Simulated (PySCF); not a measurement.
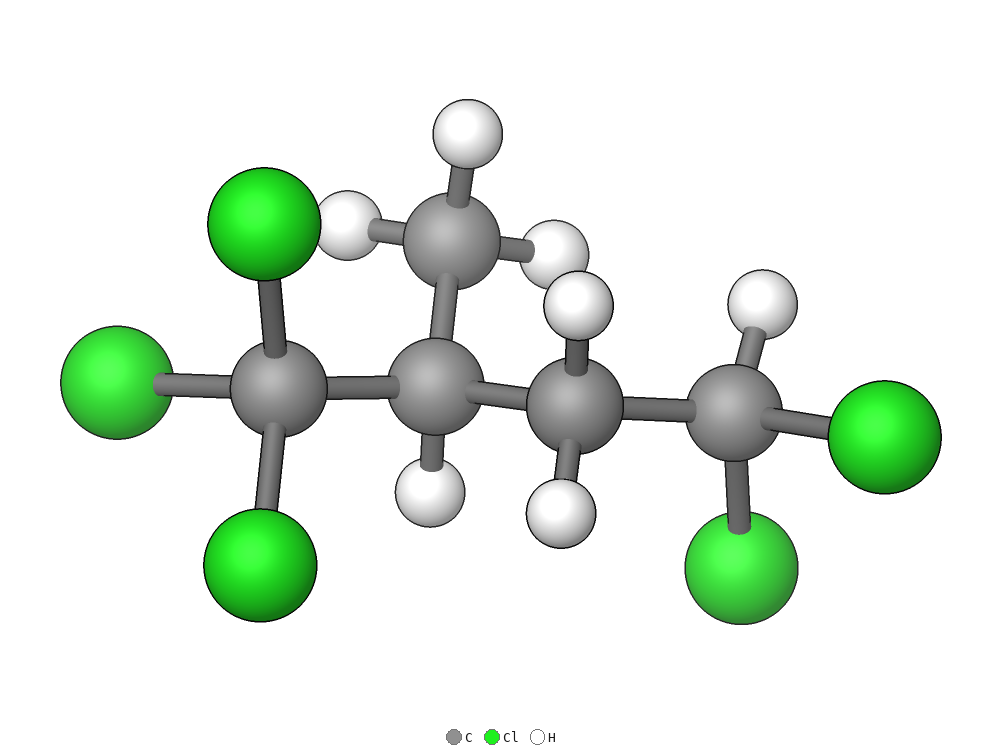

Rendered structure (ball-and-stick style).

The computed structure is the end point of a PBE0-D3(BJ)/def2-SVP optimisation. No frequency run is at hand to confirm it as a minimum.

Description:

The molecule is C₅H₇Cl₅. SMILES: `C[C@@H](CC(Cl)Cl)C(Cl)(Cl)Cl`. It has no ring. Among its groups: C–Cl bond. This geometry has C1 symmetry. Coordination: 5 C tetrahedral.

The parts below concern this one geometry. Atoms keep their numbers from picture to picture.

**Dipole moment**

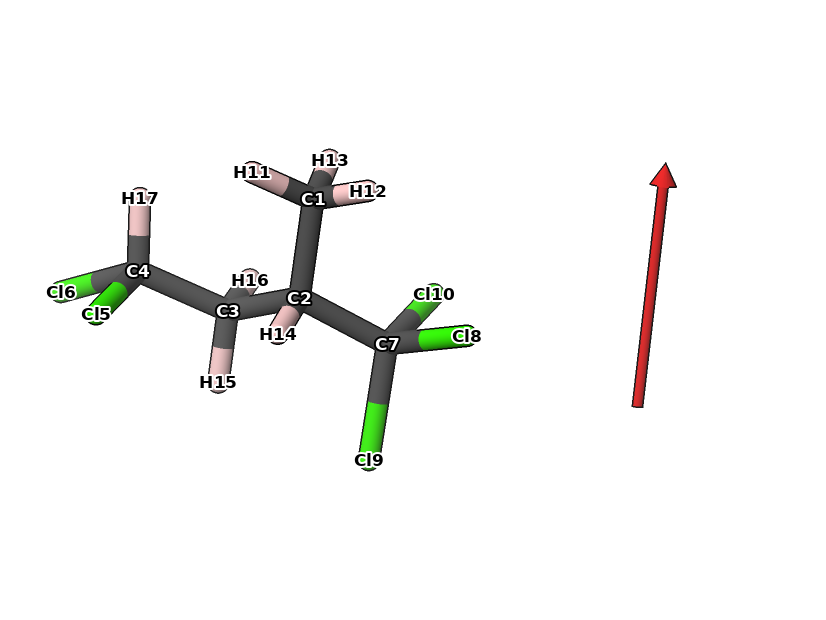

The arrow beside the molecule shows the direction of the dipole moment, from the negative to the positive end (its length means nothing). No frequency run is at hand to confirm it as a minimum. Method: PBE0/pcSseg-1 in water (IEF-PCM) (PySCF 2.14.0).

Question: How large is the dipole moment?

Answer: 2.44 D; it points from the side of Cl9 to the side of H11, H13 (the outermost atoms at the two ends).

**Charges**

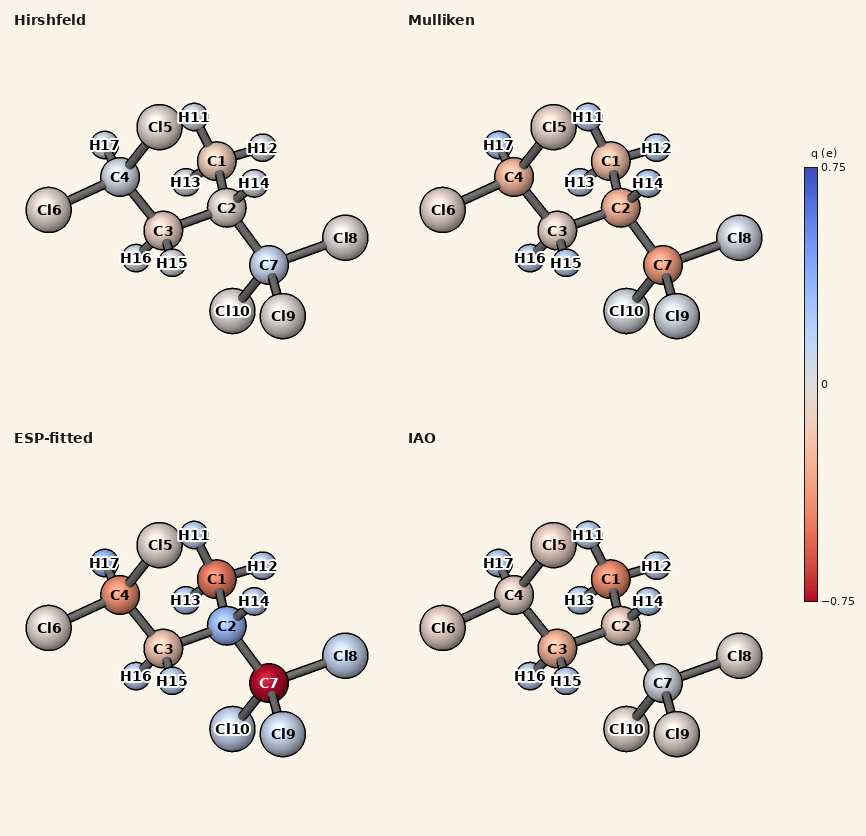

Atomic charges of one calculation by 4 schemes, on one colour scale. No frequency run is at hand to confirm it as a minimum. Computed with PBE0/pcSseg-1 in chloroform (IEF-PCM) (PySCF 2.14.0).

Question: Which scheme gives the most polar picture (largest mean size of the charges)?

Answer: The ESP-fitted charges are the largest in size here, and the Hirshfeld charges the smallest.

Question: On which atom do the schemes disagree most?

Answer: On C7 (from −0.74 to 0.11 e).

List the charges (e), one line for each set of equivalent atoms.

| atom | Hirshfeld | Mulliken | ESP-fitted | IAO |
| --- | --- | --- | --- | --- |
| C1 | −0.13 | −0.20 | −0.48 | −0.42 |
| C2 | −0.04 | −0.26 | 0.30 | −0.11 |
| C3 | −0.09 | −0.08 | −0.17 | −0.27 |
| C4 | 0.05 | −0.24 | −0.40 | −0.08 |
| Cl5 | −0.04 | −0.08 | −0.05 | −0.09 |
| Cl6 | −0.05 | −0.07 | −0.04 | −0.08 |
| C7 | 0.11 | −0.36 | −0.74 | 0.03 |
| Cl8 | −0.02 | 0.04 | 0.12 | −0.04 |
| Cl9 | −0.02 | 0.04 | 0.10 | −0.04 |
| Cl10 | −0.02 | 0.04 | 0.12 | −0.04 |
| H11 | 0.05 | 0.15 | 0.14 | 0.15 |
| H12 | 0.03 | 0.14 | 0.16 | 0.16 |
| H13 | 0.04 | 0.13 | 0.18 | 0.15 |
| H14 | 0.03 | 0.18 | 0.14 | 0.17 |
| H15 | 0.02 | 0.17 | 0.16 | 0.16 |
| H16 | 0.04 | 0.17 | 0.16 | 0.16 |
| H17 | 0.06 | 0.23 | 0.31 | 0.19 |

**NMR shielding**

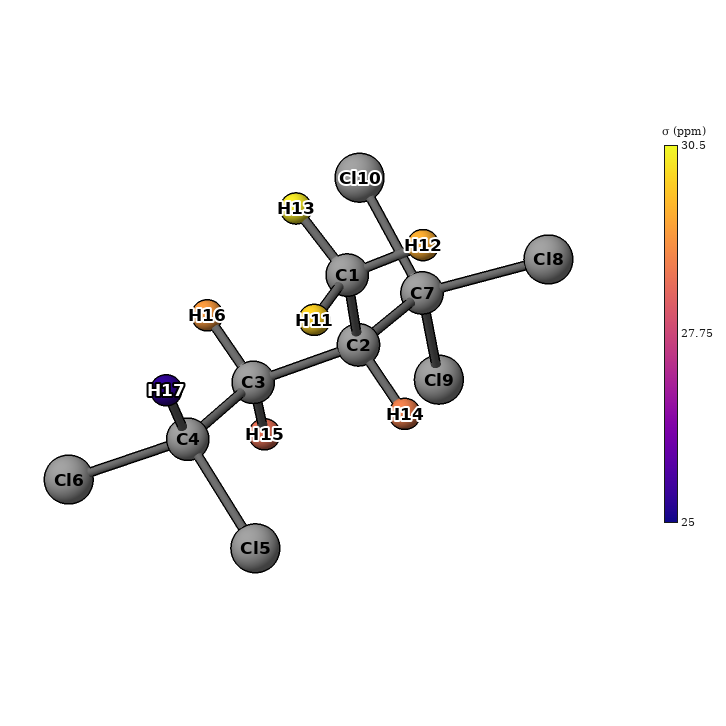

Atoms are coloured by their isotropic NMR shieldings (H only, the others grey). No frequency run is at hand to confirm it as a minimum. Level of theory: GIAO PBE0/pcSseg-1 NMR shielding, non-relativistic, IEF-PCM water (PySCF 2.14.0).

Give the isotropic NMR shieldings of the H atoms atom by atom.

| atom | σ (ppm) |
| --- | --- |
| H11 | 29.97 |
| H12 | 29.51 |
| H13 | 30.30 |
| H14 | 28.79 |
| H15 | 28.56 |
| H16 | 29.20 |
| H17 | 25.35 |

Mulliken values depend strongly on the basis set and can even reverse the polarity of a bond.

Wall times with 17 atoms in the input: PBE0/pcSseg-1 NMR shielding (2 runs), 45 to 47 s each; PBE0-D3(BJ)/def2-SVP geometry optimisation, 1.8 min. They ran on one thread of Arm Neoverse V2. The times give a sense of scale, and aren't a controlled comparison. The hosts were shared with other jobs, which can slow a run.
